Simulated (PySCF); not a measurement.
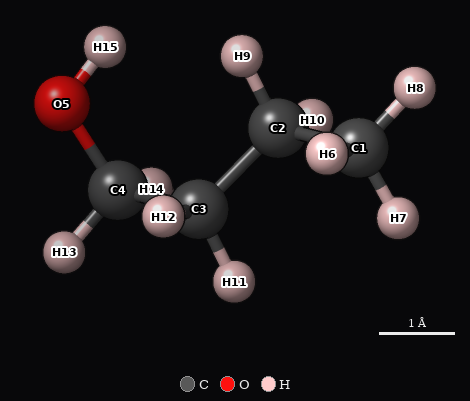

Fig. 1: The input geometry (ball-and-stick view, seen at a tilt; atoms are numbered from 1 in the order of the input). Bond lengths as drawn: C–C 1.52 Å, C–H 1.10 to 1.11 Å, C–O 1.40 Å and H–O 0.96 Å.

# Run report: C$_{4}$H$_{10}$O, excited-state calculation

System: C$_{4}$H$_{10}$O, SMILES CCCCO.
Method: TDDFT wB97X-D/def2-SVPD, vertical, IEF-PCM chloroform (non-equilibrium linear response), core orbitals frozen in the response (PySCF 2.14.0).

The geometry comes from this level: PBE0-D3(BJ)/def2-SVP. It belongs to a series of runs on one base structure; here: solvent chloroform.

## Input
```
{"job": {"kind": "uv", "xc": "wB97X-D", "basis": "def2-SVPD", "solvent": "chloroform", "nstates": 6, "ntriplets": 0}, "charge": 0, "multiplicity": 1}
C      1.969189     0.230996    -0.014641
C      0.495586     0.479999    -0.291486
C     -0.386482    -0.730221    -0.014970
C     -1.862031    -0.490070    -0.293052
O     -2.427090     0.505748     0.519989
H      2.132620    -0.051100     1.037820
H      2.358558    -0.589098    -0.639243
H      2.578984     1.124139    -0.218679
H      0.151206     1.325790     0.330498
H      0.361698     0.795784    -1.342591
H     -0.044621    -1.583970    -0.627034
H     -0.272428    -1.034102     1.040285
H     -2.430612    -1.411709    -0.092674
H     -2.003288    -0.261850    -1.370600
H     -2.038993     1.349790     0.270286
```

The first line tells a small driver script what to run in PySCF; the rest is the geometry in Å.

Command:
```bash
OMP_NUM_THREADS=1 python <driver script> task.json out
```

## Log
```
coarse grid: 11632 points
cycle   1  E = -233.3357853335  dE =  4.271e-01  |g| = 5.703e-01  |ddm| = 4.522e+00
cycle   2  E = -233.3321471028  dE =  3.638e-03  |g| = 6.273e-01  |ddm| = 1.134e+00
cycle   3  E = -233.4010041370  dE = -6.886e-02  |g| = 4.207e-02  |ddm| = 5.292e-01
cycle   4  E = -233.4013677503  dE = -3.636e-04  |g| = 1.668e-02  |ddm| = 7.803e-02
cycle   5  E = -233.4014374804  dE = -6.973e-05  |g| = 3.993e-03  |ddm| = 3.015e-02
cycle   6  E = -233.4014419799  dE = -4.500e-06  |g| = 5.448e-04  |ddm| = 8.598e-03
final grid: 109760 points
cycle   7  E = -233.4438894612  dE = -7.948e-05  |g| = 2.603e-03  |ddm| = 1.093e-01
cycle   8  E = -233.4438919154  dE = -2.454e-06  |g| = 1.431e-03  |ddm| = 1.362e-02
cycle   9  E = -233.4438924062  dE = -4.908e-07  |g| = 4.805e-04  |ddm| = 3.391e-03
cycle  10  E = -233.4438924834  dE = -7.723e-08  |g| = 1.774e-04  |ddm| = 1.484e-03
cycle  11  E = -233.4438924899  dE = -6.543e-09  |g| = 4.122e-05  |ddm| = 2.128e-04
cycle  12  E = -233.4438924908  dE = -8.267e-10  |g| = 8.855e-06  |ddm| = 1.355e-04
```

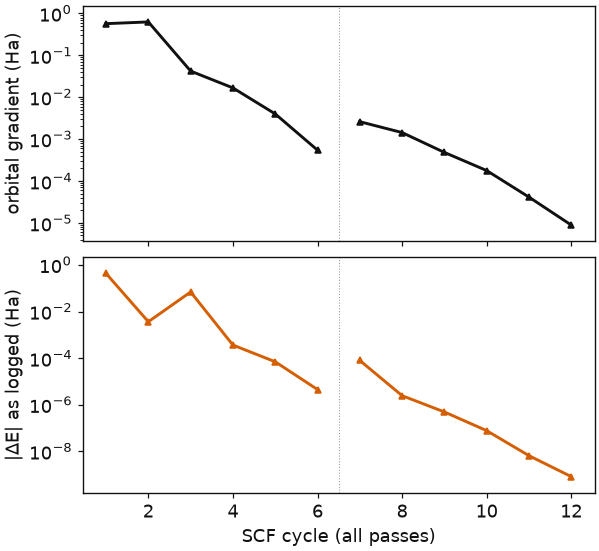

Fig. 2: Convergence of the self-consistent field: orbital gradient and size of the energy change against the SCF cycle. The dotted line marks the change from a coarse to the final integration grid. The first 6 cycles use a coarse grid, the final grid takes over at cycle 7, and the field converges after 12 cycles in all.

```
converged SCF energy = -233.4438924908

Static polarisability (au): isotropic 68.495, principal 64.554 67.366 73.563

Singlet excitations
state   eV       nm        f      main configurations
  1   7.5722    163.7   0.01070   H->L 0.74, H->L+1 0.17
  2   8.6180    143.9   0.03453   H->L+2 0.85
  3   8.8846    139.5   0.01775   H-1->L 0.73
  4   8.9862    138.0   0.09927   H->L+3 0.56, H->L+1 0.20
  5   9.1069    136.1   0.01643   H-2->L 0.43, H->L+3 0.12, H->L+1 0.12
  6   9.2076    134.7   0.01695   H-2->L 0.34, H->L+1 0.17, H->L+4 0.12
```

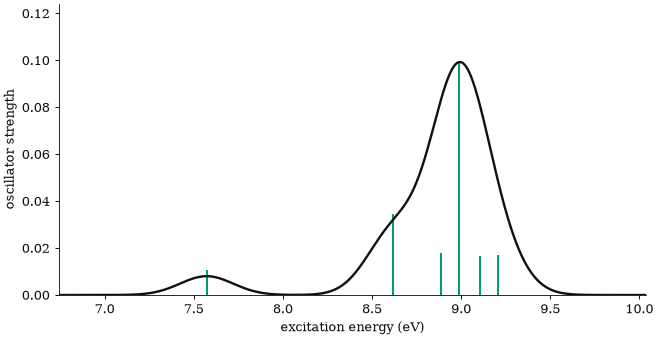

Fig. 3: Computed excitations as sticks (degenerate states added up, dark ones marked on the axis), with a Gaussian envelope of 0.35 eV full width at half maximum, scaled to the tallest. Of the 6 states the lowest lies at 7.57 eV (f = 0.011); the strongest line is at 8.99 eV, or 138 nm (f = 0.099).

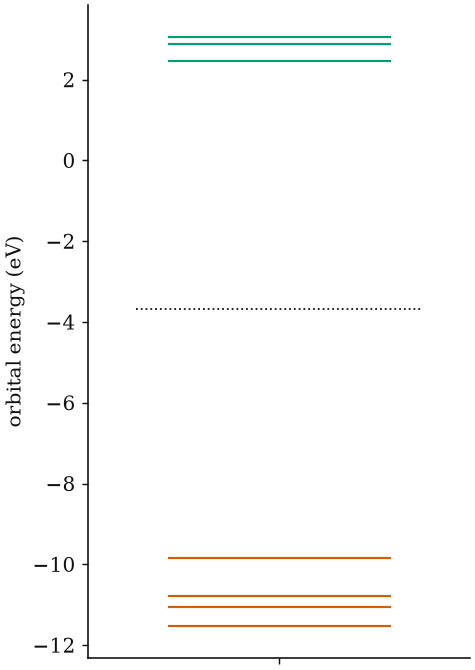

Fig. 4: Orbital energies near the frontier; the dotted line parts filled from empty levels, and levels within 0.02 eV of each other stand side by side. Highest filled −9.84 eV, lowest empty 2.46 eV, 12.30 eV apart.

## Results in brief

```tsv
quantity	value
outcome	converged
total energy	−233.443892 hartree
HOMO	−9.84 eV
LUMO	2.46 eV
dipole moment	2.11 D
mean polarisability	68.49 a.u.
lowest excitation	7.57 eV
hardware	1 CPU thread, shared host
wall time	16 s
peak memory	0.85 GiB
```

Hardware used: one thread of Arm Neoverse V2. The machine was shared with other jobs.
